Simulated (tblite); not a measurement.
# Geometry relaxation, with input and output: C4H9FO2Si2 (part 1 of 3)

The run: geometry relaxation of C4H9FO2Si2. Method and program: GFN2-xTB geometry optimisation, gas phase (tblite 0.8.0).

It belongs to a series of runs on one base structure; here: SiH2 inserted into a C-C bond.

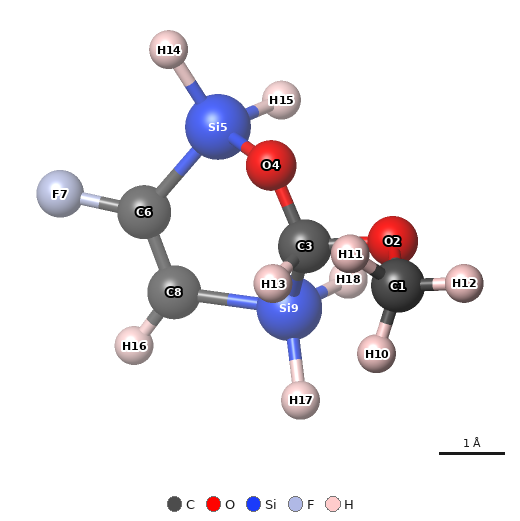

**Figure 1.** The starting structure (ball-and-stick view, seen at a tilt; atoms are numbered from 1 in the order of the input). Bond lengths as drawn: C–C 1.33 Å, C–F 1.37 Å, C–H 1.09 to 1.13 Å, C–O 1.36 to 1.42 Å, C–Si 1.84 to 1.86 Å, H–Si 1.47 to 1.48 Å and O–Si 1.68 Å.

## Results in brief

| quantity | value |
| --- | --- |
| outcome | converged |
| total energy | −802.5564 eV |
| hardware | 1 CPU thread, shared host |
| wall time | 2.6 s |
| peak memory | 0.18 GiB |

## The input
```
{"job": {"kind": "relax", "xc": "GFN2-xTB", "basis": "xTB"}, "charge": 0, "multiplicity": 1}
C      2.857000    -0.678600     0.009500
O      1.960500     0.310400    -0.466000
C      0.719600    -0.049900     0.085600
O      0.344400     0.910600     0.967600
Si    -1.163900     1.630300     0.837900
C     -2.422400     0.303700     0.535200
F     -3.608100     0.279300     1.224900
C     -2.145900    -0.638100    -0.360800
Si    -0.501400    -0.483500    -1.220700
H      2.541900    -1.690900    -0.322500
H      2.754700    -0.671200     1.114800
H      3.878000    -0.470100    -0.332100
H      0.914000    -0.982500     0.687800
H     -1.456600     2.346800     2.097900
H     -1.128400     2.623800    -0.256100
H     -2.840000    -1.451500    -0.579300
H     -0.161400    -1.814300    -1.745000
H     -0.550700     0.532100    -2.290100
```

The first line tells a small driver script what to run in tblite; the rest is the geometry in Å.

Command:
```bash
OMP_NUM_THREADS=1 python <driver script> task.json out
```

## The program's output
```
step      E/eV     max force
  0    -801.59227    2.673
  1    -801.81306    0.890
  2    -801.88496    0.679
  3    -801.94320    0.613
  4    -802.00503    0.548
  5    -802.05477    0.528
  6    -802.08731    0.371
  7    -802.11069    0.340
  8    -802.13102    0.349
  9    -802.15017    0.336
 10    -802.16496    0.235
 11    -802.17440    0.185
 12    -802.18142    0.213
 13    -802.18705    0.213
 14    -802.19142    0.153
 15    -802.19504    0.129
 16    -802.19840    0.156
 17    -802.20161    0.154
 18    -802.20465    0.151
 19    -802.20777    0.140
 20    -802.21151    0.187
 21    -802.21595    0.186
 22    -802.22031    0.179
 23    -802.22407    0.155
 24    -802.22776    0.161
 25    -802.23205    0.211
 26    -802.23699    0.217
 27    -802.24184    0.162
 28    -802.24609    0.139
 29    -802.25021    0.135
 30    -802.25519    0.166
 31    -802.26160    0.186
 32    -802.26891    0.174
 33    -802.27653    0.195
 34    -802.28488    0.196
 35    -802.29406    0.250
 36    -802.30065    0.341
 37    -802.31459    0.309
 38    -802.32693    0.308
 39    -802.34162    0.213
 40    -802.35078    0.229
 41    -802.36783    0.264
 42    -802.38338    0.264
 43    -802.39486    0.198
 44    -802.39993    0.202
 45    -802.37638    0.800
 46    -802.40707    0.176
 47    -802.41075    0.158
 48    -802.42936    0.219
 49    -802.43330    0.211
 50    -802.44079    0.155
 51    -802.44329    0.117
 52    -802.44536    0.093
 53    -802.44720    0.097
 54    -802.44919    0.113
 55    -802.45144    0.140
 56    -802.45419    0.117
 57    -802.45742    0.089
 58    -802.45941    0.096
 59    -802.46093    0.098
 60    -802.46214    0.083
 61    -802.46352    0.090
 62    -802.46513    0.107
 63    -802.46690    0.108
 64    -802.46860    0.093
 65    -802.47020    0.080
 66    -802.47185    0.106
 67    -802.47384    0.114
 68    -802.47591    0.125
 69    -802.47843    0.108
 70    -802.48079    0.111
 71    -802.48312    0.120
 72    -802.48463    0.127
 73    -802.48721    0.107
 74    -802.48851    0.071
 75    -802.48933    0.070
 76    -802.48980    0.055
 77    -802.49024    0.046
 78    -802.49058    0.050
 79    -802.49108    0.074
 80    -802.49160    0.056
 81    -802.49207    0.047
 82    -802.49242    0.049
 83    -802.49273    0.045
 84    -802.49309    0.042
 85    -802.49356    0.046
 86    -802.49406    0.049
 87    -802.49455    0.063
 88    -802.49511    0.072
 89    -802.49586    0.068
 90    -802.49674    0.062
 91    -802.49755    0.060
 92    -802.49824    0.074
 93    -802.49902    0.084
 94    -802.50038    0.121
 95    -802.50259    0.147
 96    -802.50515    0.149
 97    -802.50684    0.107
 98    -802.50746    0.120
 99    -802.50834    0.113
100    -802.50922    0.075
101    -802.51019    0.056
102    -802.51380    0.108
103    -802.51520    0.129
104    -802.51737    0.128
105    -802.51759    0.198
106    -802.51953    0.068
107    -802.52009    0.067
108    -802.52109    0.073
109    -802.52204    0.060
110    -802.52326    0.056
111    -802.52414    0.051
112    -802.52469    0.045
113    -802.52503    0.048
114    -802.52544    0.044
115    -802.52597    0.038
116    -802.52651    0.047
117    -802.52694    0.047
118    -802.52729    0.049
119    -802.52767    0.048
120    -802.52832    0.066
121    -802.52932    0.071
122    -802.53057    0.074
123    -802.53175    0.066
124    -802.53272    0.058
125    -802.53345    0.062
126    -802.53407    0.072
127    -802.53464    0.040
128    -802.53518    0.047
129    -802.53558    0.056
130    -802.53624    0.059
131    -802.53713    0.060
132    -802.53800    0.073
133    -802.53882    0.064
134    -802.53954    0.056
135    -802.54016    0.059
136    -802.54071    0.058
137    -802.54129    0.061
138    -802.54192    0.057
139    -802.54275    0.054
140    -802.54399    0.092
141    -802.54526    0.109
142    -802.54665    0.106
143    -802.54806    0.093
144    -802.54928    0.098
145    -802.55063    0.100
146    -802.55171    0.073
147    -802.55236    0.071
148    -802.55299    0.062
149    -802.55352    0.060
150    -802.55400    0.048
151    -802.55438    0.051
152    -802.55470    0.033
153    -802.55494    0.032
154    -802.55509    0.024
155    -802.55520    0.027
156    -802.55532    0.027
157    -802.55548    0.030
158    -802.55568    0.033
159    -802.55583    0.028
160    -802.55593    0.027
161    -802.55599    0.021
162    -802.55606    0.018
163    -802.55613    0.027
164    -802.55623    0.031
165    -802.55631    0.023
166    -802.55636    0.013
167    -802.55638    0.010
168    -802.55640    0.010
```

## Trajectory as extended XYZ (Å, eV, eV/Å), 27 of the 169 frames kept, from step=0 to step=168
```
18
Properties=species:S:1:pos:R:3:forces:R:3 step=0 energy=-801.59227
C     2.8570   -0.6786    0.0095    0.4000   0.0800   0.1940
O     1.9605    0.3104   -0.4660    0.5470  -1.1450  -0.0900
C     0.7196   -0.0499    0.0856    0.7160  -0.6470   0.7470
O     0.3444    0.9106    0.9676   -2.0250   1.5220   0.8520
Si   -1.1639    1.6303    0.8379    1.3410   1.3290   0.9300
C    -2.4224    0.3037    0.5352   -0.8160  -0.6410  -0.0620
F    -3.6081    0.2793    1.2249    0.4480   0.0570  -0.2440
C    -2.1459   -0.6381   -0.3608   -0.4710  -0.3040   0.0150
Si   -0.5014   -0.4835   -1.2207   -0.9210  -0.6420  -1.9120
H     2.5419   -1.6909   -0.3225    0.3080   0.4130  -0.1710
H     2.7547   -0.6712    1.1148    0.7690  -0.0260  -0.3360
H     3.8780   -0.4701   -0.3321   -0.3190   0.0710   0.1380
H     0.9140   -0.9825    0.6878   -0.5900   0.4360  -0.1220
H    -1.4566    2.3468    2.0979    0.3160  -0.4310  -0.2370
H    -1.1284    2.6238   -0.2561   -0.0710  -0.2760   0.0320
H    -2.8400   -1.4515   -0.5793    0.1540   0.2680   0.1270
H    -0.1614   -1.8143   -1.7450    0.1090   0.0560  -0.0330
H    -0.5507    0.5321   -2.2901    0.1050  -0.1200   0.1720
18
Properties=species:S:1:pos:R:3:forces:R:3 step=6 energy=-802.08731
C     2.9070   -0.6986    0.0317   -0.0780   0.1070  -0.0690
O     1.9343    0.2084   -0.4525   -0.0020   0.1280   0.1700
C     0.6595   -0.0567    0.1013    0.1150  -0.2340   0.0980
O     0.2502    0.9592    0.9897   -0.0140   0.0500  -0.3510
Si   -1.1764    1.7293    0.8754    0.0660  -0.1820   0.0300
C    -2.4189    0.3255    0.5114   -0.1860  -0.1380  -0.1720
F    -3.5811    0.2819    1.2147   -0.0230   0.0500   0.0660
C    -2.1757   -0.6402   -0.3774    0.0150   0.1530  -0.0750
Si   -0.5646   -0.5310   -1.3193    0.2960   0.0940   0.1650
H     2.6336   -1.6888   -0.3490    0.2610  -0.1740   0.1980
H     2.9328   -0.6913    1.1281    0.0140  -0.0870  -0.0900
H     3.8954   -0.4272   -0.3395   -0.1840   0.1760  -0.1430
H     0.7804   -0.9404    0.7420   -0.1800  -0.1810   0.0950
H    -1.4067    2.3251    2.1795    0.1000  -0.0660  -0.0200
H    -1.1542    2.6149   -0.2856   -0.1270   0.1410  -0.0080
H    -2.8733   -1.4518   -0.5553   -0.0450   0.1590   0.1490
H    -0.1237   -1.8570   -1.7894   -0.0470   0.1790  -0.0380
H    -0.5273    0.5449   -2.3174    0.0180  -0.1740  -0.0030
18
Properties=species:S:1:pos:R:3:forces:R:3 step=13 energy=-802.18705
C     2.9389   -0.7053    0.0380   -0.0530   0.0490  -0.0020
O     1.9181    0.1576   -0.3985   -0.0980  -0.0140  -0.1270
C     0.6395   -0.1060    0.1324   -0.0210  -0.0600  -0.0320
O     0.2332    0.9798    0.9240    0.0500  -0.1100   0.0320
Si   -1.1942    1.7403    0.8612    0.0800  -0.1160  -0.0160
C    -2.4437    0.3570    0.4838   -0.0700  -0.0390   0.0240
F    -3.5874    0.2867    1.2151   -0.0560   0.0540  -0.0050
C    -2.1928   -0.6040   -0.4041   -0.0210  -0.0090   0.0080
Si   -0.5587   -0.5385   -1.3171    0.0560   0.0110   0.0820
H     2.7505   -1.7264   -0.3099    0.0430  -0.0620  -0.0270
H     3.0192   -0.7157    1.1272    0.0620   0.0530   0.0840
H     3.8602   -0.3337   -0.4051    0.0300  -0.0030   0.0290
H     0.6926   -0.9774    0.8093    0.0880   0.0620   0.0110
H    -1.3447    2.2808    2.1952    0.0050   0.0200   0.0640
H    -1.2250    2.6571   -0.2708   -0.0850   0.1880  -0.0540
H    -2.9009   -1.4143   -0.5234   -0.0130   0.0190  -0.0620
H    -0.1152   -1.8360   -1.8296   -0.0340  -0.0390  -0.0100
H    -0.4984    0.5044   -2.3395    0.0380  -0.0020   0.0010
18
Properties=species:S:1:pos:R:3:forces:R:3 step=19 energy=-802.20777
C     2.9441   -0.7000    0.0377    0.0760   0.0060  -0.0280
O     1.9014    0.1180   -0.4328   -0.0180  -0.0060   0.0400
C     0.6399   -0.1357    0.1374   -0.0530   0.0090  -0.0020
O     0.2355    0.9575    0.9237   -0.0170   0.0340  -0.0670
Si   -1.1842    1.7366    0.8507   -0.0750  -0.0470   0.0420
C    -2.4599    0.3609    0.4860    0.0520   0.0590  -0.0280
F    -3.6146    0.3135    1.2062    0.0770   0.0340  -0.0930
C    -2.2064   -0.5978   -0.4053   -0.0390   0.0160   0.0170
Si   -0.5609   -0.5500   -1.3057   -0.0690  -0.0420   0.0530
H     2.7984   -1.7346   -0.2941    0.0020  -0.0350   0.0270
H     3.0428   -0.6871    1.1276   -0.0940   0.0870   0.0060
H     3.8542   -0.3107   -0.4070    0.1240   0.0390  -0.0530
H     0.7202   -0.9862    0.8338    0.0120  -0.0210  -0.0400
H    -1.3195    2.2634    2.1958    0.0190   0.0000   0.0200
H    -1.2770    2.7147   -0.2449    0.0340  -0.0800   0.0960
H    -2.9181   -1.4004   -0.5505   -0.0340   0.0160  -0.0260
H    -0.1334   -1.8427   -1.8377   -0.0240  -0.0890   0.0040
H    -0.4711    0.4871   -2.3326    0.0260   0.0210   0.0320
18
Properties=species:S:1:pos:R:3:forces:R:3 step=26 energy=-802.23699
C     2.9746   -0.6695    0.0277   -0.0490   0.0230   0.0100
O     1.8852    0.0640   -0.4931    0.0660  -0.0620  -0.0550
C     0.6423   -0.1820    0.1244    0.0790   0.0400  -0.0050
O     0.2473    0.9345    0.8844    0.0120   0.0240   0.0430
Si   -1.1754    1.7084    0.8828   -0.0060   0.0960  -0.0030
C    -2.4715    0.3759    0.4605    0.0600   0.0270   0.0600
F    -3.6460    0.3907    1.1440   -0.0440  -0.0230  -0.0530
C    -2.2392   -0.5935   -0.4244   -0.0100   0.0350   0.0200
Si   -0.5771   -0.6080   -1.2913   -0.0260  -0.0040  -0.0330
H     2.8822   -1.7341   -0.2413    0.0140   0.1430   0.0800
H     3.0200   -0.5740    1.1193    0.1090  -0.0020  -0.0970
H     3.8853   -0.2694   -0.4278   -0.1950   0.0050   0.0940
H     0.7562   -1.0080    0.8415   -0.0320  -0.0590  -0.0050
H    -1.2763    2.2355    2.2368    0.0180  -0.1300  -0.0340
H    -1.3163    2.7471   -0.1495    0.0900  -0.0750   0.0230
H    -2.9857   -1.3565   -0.6019   -0.0440   0.0160  -0.0080
H    -0.1974   -1.9152   -1.8280   -0.0220  -0.0360   0.0260
H    -0.4169    0.4602   -2.2759   -0.0210  -0.0190  -0.0620
18
Properties=species:S:1:pos:R:3:forces:R:3 step=32 energy=-802.26891
C     2.9959   -0.6090    0.0318    0.0650   0.0220   0.0480
O     1.8558   -0.0408   -0.5693   -0.0200   0.0320   0.0220
C     0.6425   -0.2379    0.1028   -0.0600  -0.0890  -0.0200
O     0.2867    0.9130    0.8369   -0.0200  -0.1000   0.0560
Si   -1.1406    1.6718    0.9202    0.0490  -0.0380   0.0280
C    -2.4781    0.4048    0.4480   -0.1010  -0.0520  -0.0680
F    -3.7047    0.4829    1.0285    0.0130   0.1000   0.1370
C    -2.2813   -0.5628   -0.4462    0.0490  -0.0720  -0.0410
Si   -0.6072   -0.6790   -1.2811    0.0220   0.0000  -0.1030
H     3.0135   -1.6935   -0.1235   -0.0110  -0.0360  -0.0220
H     3.0579   -0.4123    1.1036   -0.1120   0.1140   0.0690
H     3.8542   -0.1592   -0.4554    0.1290   0.0200  -0.1050
H     0.7591   -1.0516    0.8339   -0.0200   0.0010   0.0460
H    -1.2020    2.1022    2.3027   -0.0270  -0.0410   0.1260
H    -1.3007    2.7639   -0.0353    0.0900   0.0790  -0.1110
H    -3.0922   -1.2511   -0.6598    0.0650   0.0360  -0.0440
H    -0.3010   -2.0237   -1.7938   -0.0260   0.1320   0.0870
H    -0.3665    0.3885   -2.2554   -0.0860  -0.1080  -0.1060
18
Properties=species:S:1:pos:R:3:forces:R:3 step=39 energy=-802.34162
C     3.0200   -0.4975    0.0464   -0.1410   0.0020   0.0170
O     1.8381   -0.1240   -0.6406   -0.0300  -0.0710   0.1990
C     0.6491   -0.3218    0.0666   -0.1710   0.0140  -0.0010
O     0.3211    0.8156    0.8406    0.0010  -0.0580   0.0410
Si   -1.0803    1.6133    0.9807    0.0490  -0.1410  -0.0040
C    -2.4883    0.4465    0.4287   -0.0850   0.0350  -0.0580
F    -3.7334    0.6346    0.9521    0.1400   0.0220   0.0630
C    -2.3251   -0.5245   -0.4688   -0.0340   0.0860  -0.1650
Si   -0.6493   -0.7268   -1.2882   -0.0020  -0.0900  -0.0110
H     3.1176   -1.5954    0.0454    0.0450   0.2010   0.0430
H     3.0124   -0.1311    1.0792    0.0210  -0.0080  -0.1110
H     3.8445   -0.0457   -0.5004    0.0510  -0.0550   0.0130
H     0.7643   -1.1421    0.7995    0.0470   0.0230  -0.1710
H    -1.1557    1.8653    2.4159   -0.0290   0.0690  -0.0880
H    -1.1241    2.7526    0.0560    0.0060   0.0030   0.1200
H    -3.1791   -1.1252   -0.7760    0.1430   0.0650   0.1130
H    -0.4393   -2.1233   -1.6802    0.0350   0.0130  -0.0370
H    -0.4014    0.2358   -2.3685   -0.0430  -0.1100   0.0370
```

Hardware used: one thread of Arm Neoverse N1. The machine was shared with other jobs.
